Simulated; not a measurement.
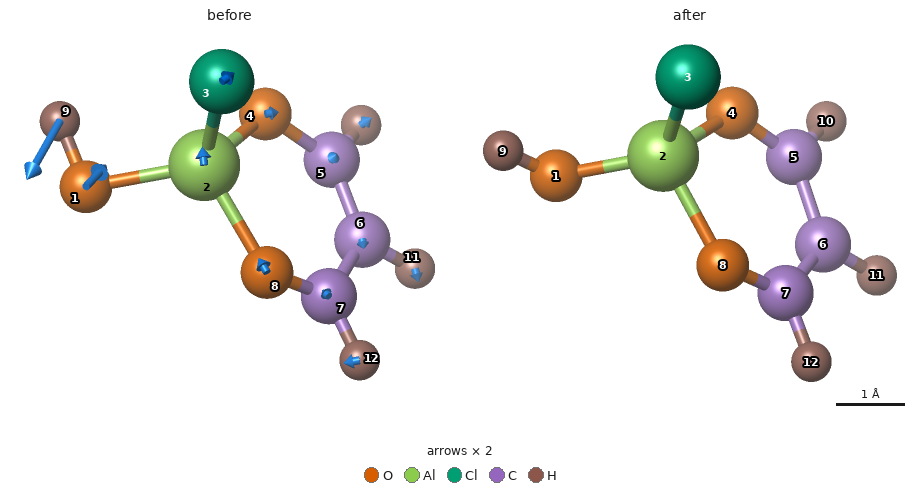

The structure of C3H4AlClO3 (coarse preliminary run) before (left) and after (right) a relaxation, at one scale. The blue arrows give the displacements, 2 times their true length.

Style: ball-and-stick. Shown from a free direction.

The start comes from a force field.

Theory: RKS PBE-D4/def2-SVP.

Input
```yaml
crystal:
  periodic: [false, false, false]
  atoms:
    - {symbol: O, position_ang: [-1.701400, -0.635800, 2.163400]}
    - {symbol: Al, position_ang: [-0.233600, 0.109900, 1.402800]}
    - {symbol: Cl, position_ang: [0.968000, 1.161400, 2.897100]}
    - {symbol: O, position_ang: [-0.578000, 1.240800, 0.000500]}
    - {symbol: C, position_ang: [-0.226400, 0.938800, -1.316200]}
    - {symbol: C, position_ang: [0.501500, -0.116900, -1.638100]}
    - {symbol: C, position_ang: [1.000000, -1.185200, -0.693000]}
    - {symbol: O, position_ang: [0.782700, -1.184700, 0.543800]}
    - {symbol: H, position_ang: [-2.266400, 0.216200, 2.485800]}
    - {symbol: H, position_ang: [-0.505500, 1.641600, -2.056900]}
    - {symbol: H, position_ang: [0.763100, -0.250400, -2.657300]}
    - {symbol: H, position_ang: [1.573000, -1.990800, -1.098100]}
basis:
  gaussian: {orbitals: def2-SVP}
hamiltonian: {xc: pbe, dispersion: d4}
relax: {f_tol: 0.03, max_steps: 200}
```

Command:
```bash
dft run in.yaml --threads 4 --pin off --events-out ev --progress --plain --max-ram 11315MiB
```

Question: Summarise the run.

Answer: H9 moves most after the best rigid fit: 0.62 Å. By element the largest moves are H 0.62 Å, O 0.36 Å, Al 0.14 Å, Cl 0.14 Å, C 0.09 Å. Near-neighbour distances that change, for instance: O4–C5 1.396 → 1.283 Å, C6–C7 1.511 → 1.405 Å, O1–H9 1.072 → 0.968 Å, O1–Al2 1.814 → 1.714 Å. Bond angles that change, for instance: Al2–O1–H9 103.1° → 122.9°, O1–Al2–Cl3 110.8° → 121.9°, O1–Al2–O4 115.0° → 108.7°. Among other motions, torsion angles change about O1–Al2 by about 65°. After 12 accepted moves (14 points after the start) the energy has fallen by 106.6 kJ/mol. Largest force component: 5.8 eV/Å at the start, 0.0035 eV/Å at the end. The line search rejected the trial steps at points 6, 8 of the run, counted from 0.
